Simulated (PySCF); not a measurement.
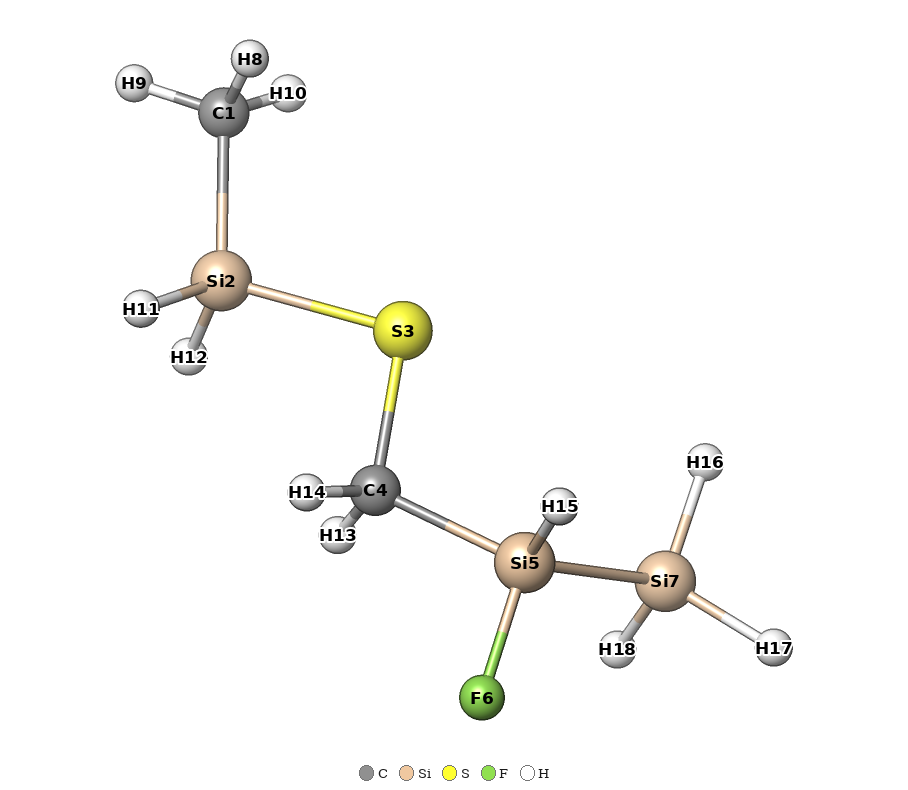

The geometry was computed by an optimisation with GFN2-xTB. No frequency run is at hand to confirm it as a minimum. Electric field gradients from the ground-state density, PBE0/pcSseg-1 (PySCF 2.14.0), non-relativistic apart from any core potentials.

Give the largest field-gradient component, the quadrupole coupling constant and the asymmetry for 33S at S3 (Q = −67.81 mb).

| atom | V_zz (a.u.) | e²qQ/h (MHz) | η |
| --- | --- | --- | --- |
| S3 | −2.351 | 37.5 | 0.90 |

The geometry is semi-empirical. Around Si such bond lengths and angles can be off by a tenth of an ångström or more and by several degrees, and values that hang on the shape move with them.

Timing: the PBE0/pcSseg-1 NMR shielding run behind this (18 atoms in its input) took 60 s (wall time) on one thread of Arm Neoverse N1, with a peak memory of 0.91 GiB. The host was shared, so the time is rough.
